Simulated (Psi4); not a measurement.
# CuNH$_{4}$: polarizability calculation (part 2 of 2)

The same run, continued: CuNH$_{4}$ (Cu(NH3)H); CC2/6-31G, RHF (Psi4 1.11). The run did not end well. The geometry comes from this level: GFN2-xTB.

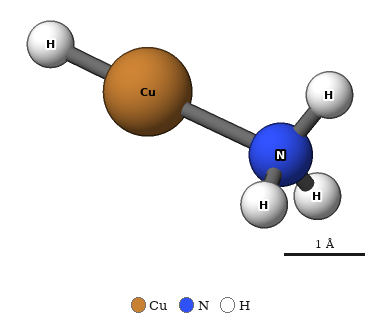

**Figure 1.** The structure as given in the input (ball-and-stick view, seen at a tilt). Sticks mark near contacts.

Output, continued
```
MP2 correlation energy -0.4638295796961004
                Solving CC Amplitude Equations
                ------------------------------
  Iter             Energy              RMS        T1Diag      D1Diag    New D1Diag    D2Diag
  ----     ---------------------    ---------   ----------  ----------  ----------   --------
     0        -0.463829579696100    0.000e+00    0.000000    0.000000    0.000000    0.148809
     1        -0.460389962005672    1.033e-01    0.016331    0.092799    0.092799    0.148809
     2        -0.474475957004076    4.531e-02    0.016875    0.097919    0.097919    0.170234
     3        -0.481751577483172    4.264e-02    0.026493    0.154810    0.154810    0.189976
     4        -0.482620899984329    1.876e-02    0.032152    0.188552    0.188552    0.204642
     5        -0.481929914753702    1.111e-02    0.033381    0.194234    0.194234    0.208211
     6        -0.482436030422866    6.767e-03    0.034370    0.198523    0.198523    0.209915
     7        -0.482909732026981    6.205e-03    0.035372    0.202228    0.202228    0.211755
     8        -0.483132659642309    4.514e-03    0.036191    0.204165    0.204165    0.213164
     9        -0.483277787436108    4.228e-03    0.036450    0.203151    0.203151    0.213226
    10        -0.483491331175301    3.530e-03    0.037676    0.203443    0.203443    0.214284
    11        -0.483660155058098    2.530e-03    0.039529    0.203305    0.203305    0.215777
    12        -0.483666439736613    1.362e-03    0.039572    0.202517    0.202517    0.215698
    13        -0.483704875751798    6.592e-04    0.039916    0.202545    0.202545    0.216024
    14        -0.483734074838189    3.126e-04    0.039992    0.202617    0.202617    0.216150
    15        -0.483754461277860    2.594e-04    0.040067    0.202813    0.202813    0.216281
    16        -0.483742612215796    1.736e-04    0.040029    0.202843    0.202843    0.216254
    17        -0.483744169160325    1.438e-04    0.040043    0.202873    0.202873    0.216277
    18        -0.483738271375147    1.108e-04    0.040068    0.202877    0.202877    0.216284
    19        -0.483738069287820    9.992e-05    0.040061    0.202861    0.202861    0.216276
    20        -0.483739509637630    8.346e-05    0.040066    0.202825    0.202825    0.216269
    21        -0.483739521996649    5.809e-05    0.040065    0.202840    0.202840    0.216267
    22        -0.483740024893891    3.533e-05    0.040056    0.202829    0.202829    0.216263
    23        -0.483739488991453    2.174e-05    0.040056    0.202835    0.202835    0.216265
    24        -0.483739940728994    1.316e-05    0.040057    0.202839    0.202839    0.216267
    25        -0.483741096300477    1.137e-05    0.040061    0.202838    0.202838    0.216271
    26        -0.483741156991365    6.970e-06    0.040063    0.202840    0.202840    0.216273
    27        -0.483741549965765    5.074e-06    0.040064    0.202842    0.202842    0.216275
    28        -0.483741469059633    3.799e-06    0.040064    0.202844    0.202844    0.216276
    29        -0.483741400138840    2.093e-06    0.040064    0.202844    0.202844    0.216276
    30        -0.483741322776224    1.779e-06    0.040064    0.202844    0.202844    0.216275
    31        -0.483741231932585    8.961e-07    0.040063    0.202843    0.202843    0.216275
    32        -0.483741156182238    5.098e-07    0.040063    0.202843    0.202843    0.216274
    33        -0.483741133244045    3.005e-07    0.040063    0.202842    0.202842    0.216274
    34        -0.483741134947929    1.455e-07    0.040063    0.202842    0.202842    0.216274
    35        -0.483741139763107    9.683e-08    0.040063    0.202842    0.202842    0.216274

    Iterations converged.

    Largest TIA Amplitudes:
             19   0         0.1510941077
             18   0        -0.1010005106
             14   2        -0.0943692465
             15   1         0.0929272490
             19   3        -0.0521596795
             18   3         0.0454373584
             19   7         0.0452133512
             15   4        -0.0345794415
             14   5         0.0338632000
             19   6         0.0270727102

    Largest TIjAb Amplitudes:
     19  19   0   0        -0.0585996434
     18  18   0   0        -0.0479032470
     18  19   0   0         0.0421276715
     19  18   0   0         0.0421276715
     19  19   3   3        -0.0405397895
     19  19   0   3         0.0388218446
     19  19   3   0         0.0388218446
     19  19   1   1        -0.0349571545
     19  19   2   2        -0.0349274895
     18  19   0   3        -0.0327747649

    SCF energy       (wfn)                    = -1695.361865989061471
    Reference energy (file100)                = -1695.361865989061471

    Opposite-spin MP2 correlation energy      =   -0.321735583700362
    Same-spin MP2 correlation energy          =   -0.142093995995738
    Singles MP2 correlation energy            =   -0.000000000000000
    MP2 correlation energy                    =   -0.463829579696100
      * MP2 total energy                      = -1695.825695568757510
    CC2 correlation energy                    =   -0.483741139763107
      * CC2 total energy                      = -1695.845607128824668

			**************************
			*                        *
			*         CCHBAR         *
			*                        *
			**************************

			**************************
			*        CCLAMBDA        *
			**************************

	Nuclear Rep. energy (wfn)     =   96.955289259146667
	Reference           (wfn)     =                    0
	SCF energy          (wfn)     = -1695.361865989061471
	Reference energy    (CC_INFO) = -1695.361865989061471
	CC2 energy          (CC_INFO) =   -0.483741139763107
	Total CC2 energy    (CC_INFO) = -1695.845607128824668

	Input parameters:
	-----------------
	Maxiter           =     50
	Convergence       = 1.0e-07
	Restart           =     No
	Cache Level       =     2
	Model III         =     No
	DIIS              =     Yes
	AO Basis          =     No
	ABCD              =     NEW
	Local CC          =     No
	Parameters for left-handed eigenvectors:
	    Irr   Root  Ground-State?    EOM energy        R0
	  1   0     0        Yes       0.0000000000   1.0000000000
	Labels for eigenvector 1:
	LIA 0 -1, Lia 0 -1, LIJAB 0 -1, Lijab 0 -1, LIjAb 0 -1, 2LIjAb - LIjbA 0 -1
	Deleting old CC_LAMBDA data.
	Symmetry of left-hand state: A
	Symmetry of left-hand eigenvector: A

	          Solving Lambda Equations
	          ------------------------
	Iter     PseudoEnergy or Norm         RMS
	----     ---------------------     --------
	   0        -0.488418228680151    0.000e+00
	   1        -0.482862141339877    1.043e-01
	   2        -0.474532342392861    2.520e-02
	   3        -0.473071706176127    2.632e-02
	   4        -0.472332349725848    1.300e-02
	   5        -0.471930509432602    7.165e-03
	   6        -0.471718162058486    3.668e-03
	   7        -0.471727092313760    2.248e-03
	   8        -0.471748148652820    1.154e-03
	   9        -0.471744549483202    8.166e-04
	  10        -0.471749999116157    6.771e-04
	  11        -0.471750271682031    6.425e-04
	  12        -0.471768866360422    5.313e-04
	  13        -0.471781673151921    3.149e-04
	  14        -0.471781095786367    1.489e-04
	  15        -0.471783626328429    9.403e-05
	  16        -0.471784447570661    5.716e-05
	  17        -0.471785624450497    3.748e-05
	  18        -0.471786467987844    2.249e-05
	  19        -0.471787007230664    1.927e-05
	  20        -0.471787342937425    1.566e-05
	  21        -0.471787668693117    1.416e-05
	  22        -0.471787839524991    1.206e-05
	  23        -0.471787675149807    8.981e-06
	  24        -0.471787525804982    4.583e-06
	  25        -0.471787505655005    3.199e-06
	  26        -0.471787482807903    2.151e-06
	  27        -0.471787496660787    1.855e-06
	  28        -0.471787492044284    1.381e-06
	  29        -0.471787501116879    9.162e-07
	  30        -0.471787518280241    4.360e-07
	  31        -0.471787526914641    3.064e-07
	  32        -0.471787529323874    1.683e-07
	  33        -0.471787527764162    1.054e-07
	  34        -0.471787525545331    5.924e-08

	Largest LIA Amplitudes:
	         14   2        -0.0834618348
	         15   1         0.0822344822
	         19   0         0.0780903224
	         18   0        -0.0442626291
	         15   4        -0.0292198237
	         14   5         0.0285913186
	         18   3         0.0263887390
	         13   7         0.0257247579
	         19   7         0.0198386322
	         17   4        -0.0170146217

	Largest LIjAb Amplitudes:
	 19  19   0   0        -0.0405447883
	 19  19   3   3        -0.0355857433
	 18  18   0   0        -0.0318281341
	 19  19   0   3         0.0312110122
	 19  19   3   0         0.0312110122
	 14  14  22  22        -0.0290791135
	 15  15  23  23        -0.0289498268
	 19  19   1   1        -0.0277247074
	 19  19   2   2        -0.0276834621
	 18  18   3   3        -0.0272122368

	Iterations converged.

	Overlap <L|e^T> =        0.75369343579
			**************************
			*                        *
			*       ccresponse       *
			*                        *
			**************************

	Input parameters:
	-----------------
	Property         =    POLARIZABILITY
	Reference wfn    =    RHF
	Memory (Mbytes)  =    1600.0
	Cache Level      =    0
	Print Level      =    1
	Maxiter          =    50
	Convergence      =    1.0e-07
	Restart          =    Allowed
	DIIS             =    Yes
	Model III        =    No
	Linear Model     =    No
	ABCD             =    NEW
	Irrep X          =    A
	Irrep Y          =    A
	Irrep Z          =    A
	Irrep RX         =    A
	Irrep RY         =    A
	Irrep RZ         =    A
	Gauge            =    LENGTH
	Applied field  0 =    0.086 E_h (532.00 nm, 2.331 eV, 18796.99 cm-1)
	Analyze X2 Amps  =    No
	Local CC         =    No

	Computing Mu_X-Perturbed Wave Function (0.086 E_h).
	Iter   Pseudopolarizability       RMS
	----   --------------------   -----------
	   0        47.696623829804
	   1        68.007658901152    3.322e+00
	   2        77.479643590988    3.503e+00
	   3       153.499010672400    2.979e+00
	   4       194.784632491888    2.136e+00
	   5       272.294451092158    1.583e+00
	   6       286.005814552603    9.902e-01
	   7       297.268111657406    7.984e-01
	   8       296.620283316305    8.677e-01
	   9       295.398642766300    8.394e-01
	  10       303.544995187457    6.803e-01
	  11       299.352061014853    5.082e-01
	  12       303.731216109143    4.585e-01
	  13       304.744285604181    4.402e-01
	  14       297.506560820842    4.440e-01
	  15       295.461046495244    3.982e-01
	  16       296.126330350993    4.171e-01
	  17       295.411276794755    4.223e-01
	  18       297.432793467073    4.202e-01
	  19       300.947110410328    4.085e-01
	  20       294.929797262463    3.552e-01
	  21       290.904256164959    2.408e-01
	  22       291.319432696941    1.799e-01
	  23       289.955856712530    1.863e-01
	  24       290.382991800024    1.660e-01
	  25       290.419011549414    1.689e-01
	  26       290.430175724229    1.683e-01
	  27       290.670734362539    1.692e-01
	  28       290.380429956106    1.685e-01
	  29       290.209248982719    1.615e-01
	  30       289.594283106690    1.572e-01
	  31       289.439039813084    1.518e-01
	  32       289.178496363924    1.575e-01
	  33       288.947976566449    1.527e-01
	  34       289.023782387972    1.498e-01
	  35       289.209053902275    1.442e-01
	  36       289.432027882573    1.417e-01
	  37       289.664274167617    1.370e-01
	  38       289.889765833963    1.352e-01
	  39       289.529693436289    1.367e-01
	  40       288.217661003228    1.357e-01
	  41       288.100455597577    1.361e-01
	  42       287.846842289982    1.347e-01
	  43       287.979922119996    1.345e-01
	  44       288.353542374738    1.382e-01
	  45       288.137143506507    1.367e-01
	  46       288.264945674505    1.319e-01
	  47       288.663071799949    1.315e-01
	  48       289.398686499976    1.263e-01
	  49       289.800589739845    1.039e-01
	  50       290.045113385603    8.768e-02
```

Standard output
```
Traceback (most recent call last):
  [frames left out]
RuntimeError:
Fatal Error: Failed to converge perturbed wavefunction
```

This output came from the following input.

The input (job.py)
```python
import psi4

psi4.set_memory('1600 MB')
psi4.set_num_threads(1)
psi4.core.set_output_file('run.log', False)

m = psi4.geometry("""
0 1
Cu
N 1 1.969313
H 2 1.018021 1 109.68925
H 2 1.018133 3 109.60388 1 119.36801
H 2 1.018009 3 109.62651 4 120.39918
H 1 1.445895 4 156.5754 2 -179.27025
units angstrom
symmetry c1
""")

psi4.set_options({
    'scf_type': 'pk',
    'omega': [532, 'nm'],
})

e, wfn = psi4.properties('cc2/6-31G', properties=['polarizability'], return_wfn=True)
print(f'cc2/6-31G energy: {e:.10f} Eh')
```

Run as:
```bash
python job.py
```

Outcome

```json
{"quantity": "outcome", "value": "not converged"}
{"quantity": "hardware", "value": "1 thread of AMD EPYC (Zen 3), 192 GiB of memory available, shared host"}
{"quantity": "wall time", "value": "27 s"}
{"quantity": "peak memory", "value": "0.24 GiB"}
```

What went wrong

The run did not converge: “Fatal Error: Failed to converge perturbed wavefunction” Its last values aren't those of a finished run.
